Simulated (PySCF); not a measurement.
C5H9Si (charge +1): NMR shielding calculation

C5H9Si, charge +1, computed with GIAO PBE0/pcSseg-1 NMR shielding, non-relativistic, IEF-PCM dichloromethane (PySCF 2.14.0).

The geometry comes from this level: PBE0-D3(BJ)/def2-SVP. It belongs to a series of runs on one base structure; here: solvent dichloromethane. Figures and captions count atoms from 1; the log counts them from 0 in places.

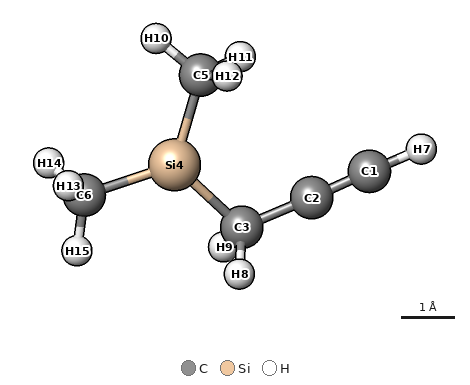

*The input geometry (ball-and-stick view, seen at a tilt; atoms are numbered from 1 in the order of the input).*

**Input file**
```
{"job": {"kind": "nmr", "xc": "PBE0", "basis": "pcSseg-1", "solvent": "dichloromethane", "pop": true}, "charge": 1, "multiplicity": 1}
C      3.017211     1.023299    -0.179330
C      2.190753     0.140512    -0.158744
C      1.170579    -0.886818    -0.133922
Si    -0.554749    -0.225687    -0.266046
C     -0.799856     1.569981    -0.463890
C     -1.969811    -1.378361    -0.151624
H      3.770365     1.793279    -0.193391
H      1.212266    -1.499541     0.791013
H      1.297772    -1.627467    -0.951963
H     -1.801036     1.834975    -0.831957
H     -0.012300     1.993777    -1.108737
H     -0.659724     2.035345     0.532151
H     -2.632091    -1.064007     0.675719
H     -2.577539    -1.302759    -1.071975
H     -1.668194    -2.424238    -0.000404
```

The first line tells a small driver script what to run in PySCF; the rest is the geometry in Å.

Command:
```bash
OMP_NUM_THREADS=1 python <driver script> task.json out
```

**Log**
```
coarse grid: 12640 points
cycle   1  E = -484.6858763572  dE =  6.605e-01  |g| = 4.974e-01  |ddm| = 3.552e+00
cycle   2  E = -484.6861742577  dE = -2.979e-04  |g| = 4.996e-01  |ddm| = 1.026e+00
cycle   3  E = -484.7491350754  dE = -6.296e-02  |g| = 9.474e-02  |ddm| = 4.997e-01
cycle   4  E = -484.7508832649  dE = -1.748e-03  |g| = 4.652e-02  |ddm| = 8.946e-02
cycle   5  E = -484.7514002962  dE = -5.170e-04  |g| = 7.362e-03  |ddm| = 2.992e-02
cycle   6  E = -484.7514131279  dE = -1.283e-05  |g| = 1.957e-03  |ddm| = 7.589e-03
cycle   7  E = -484.7514140972  dE = -9.693e-07  |g| = 2.859e-04  |ddm| = 1.739e-03
final grid: 116320 points
cycle   8  E = -484.7872127695  dE = -2.364e-05  |g| = 6.873e-03  |ddm| = 3.547e-02
cycle   9  E = -484.7872119710  dE =  7.985e-07  |g| = 7.199e-03  |ddm| = 1.012e-02
cycle  10  E = -484.7872247387  dE = -1.277e-05  |g| = 8.008e-04  |ddm| = 5.029e-03
cycle  11  E = -484.7872248715  dE = -1.328e-07  |g| = 3.011e-04  |ddm| = 6.985e-04
cycle  12  E = -484.7872248928  dE = -2.128e-08  |g| = 6.470e-05  |ddm| = 2.282e-04
cycle  13  E = -484.7872248938  dE = -1.059e-09  |g| = 1.260e-05  |ddm| = 6.685e-05
cycle  14  E = -484.7872248939  dE = -3.388e-11  |g| = 3.309e-06  |ddm| = 1.227e-05
```

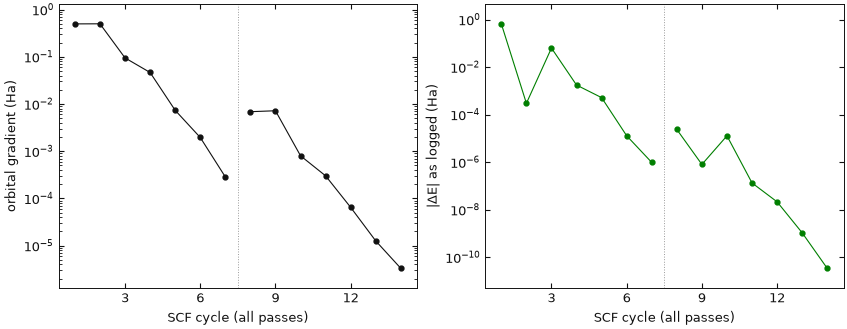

*Convergence of the self-consistent field: orbital gradient and size of the energy change against the SCF cycle. The dotted line marks the change from a coarse to the final integration grid.*

The first 7 cycles use a coarse grid, the final grid takes over at cycle 8, and the field converges after 14 cycles in all.

```
converged SCF energy = -484.7872248939

GIAO shielding tensors (ppm)
atom      isotropic    diamagn.    paramagn.     s11        s22        s33       span
  0 C      101.940     257.676    -155.736     26.365     28.076    251.379    225.014
  1 C      109.562     261.445    -151.882     15.990     19.453    293.243    277.253
  2 C      163.361     259.117     -95.757    141.995    165.576    182.511     40.516
  3 Si     -37.118     883.760    -920.877   -227.770   -151.366    267.783    495.553
  4 C      173.261     259.308     -86.047    141.339    184.733    193.712     52.373
  5 C      172.766     258.009     -85.243    143.492    183.954    190.852     47.360
  6 H       28.442      32.569      -4.126     23.114     23.624     38.589     15.475
  7 H       27.802      28.469      -0.667     22.475     27.211     33.719     11.244
  8 H       27.820      27.173       0.647     22.513     27.134     33.813     11.300
  9 H       28.888      28.946      -0.058     24.524     26.748     35.390     10.866
 10 H       28.560      30.651      -2.091     23.650     27.759     34.272     10.622
 11 H       29.356      30.295      -0.939     25.004     26.756     36.307     11.303
 12 H       29.169      28.625       0.544     25.201     26.404     35.902     10.701
 13 H       29.192      27.644       1.549     25.199     26.340     36.039     10.840
 14 H       29.116      29.019       0.097     24.579     27.483     35.286     10.707
```

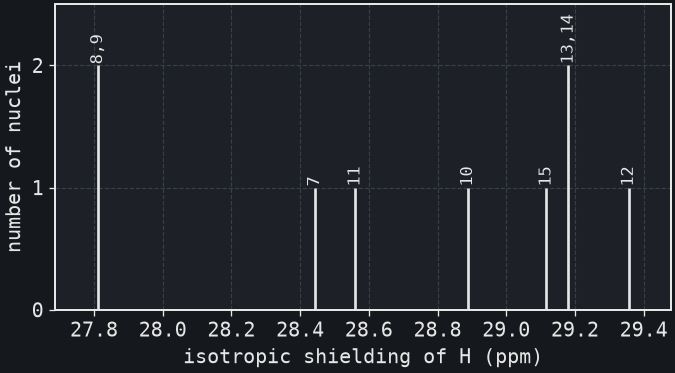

*Isotropic shieldings of the hydrogen nuclei in this fixed geometry, labelled by atom number; shielding grows to the right, so chemical shift grows to the left.*

The least shielded is H8 (27.8 ppm), the most shielded H12 (29.4 ppm).

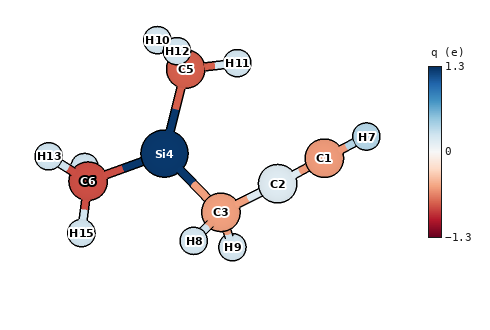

*ESP-fitted charges, as the colour of each atom (ball-and-stick view, seen at a tilt; atoms are numbered from 1 in the order of the input).*

By element: C −0.84 to +0.16, Si +1.25 and H +0.22 to +0.37 e.

**Results in brief**

- outcome: converged
- total energy: −484.787225 hartree
- HOMO: −8.54 eV
- LUMO: −3.50 eV
- isotropic shielding, C: 101.9 to 173.3 ppm
- isotropic shielding, Si: −37.1 ppm
- isotropic shielding, H: 27.8 to 29.4 ppm
- hardware: 1 CPU thread, shared host
- wall time: 44 s
- peak memory: 0.83 GiB

Hardware: one thread of Intel Xeon at 2.5 GHz. The machine was shared with other jobs.
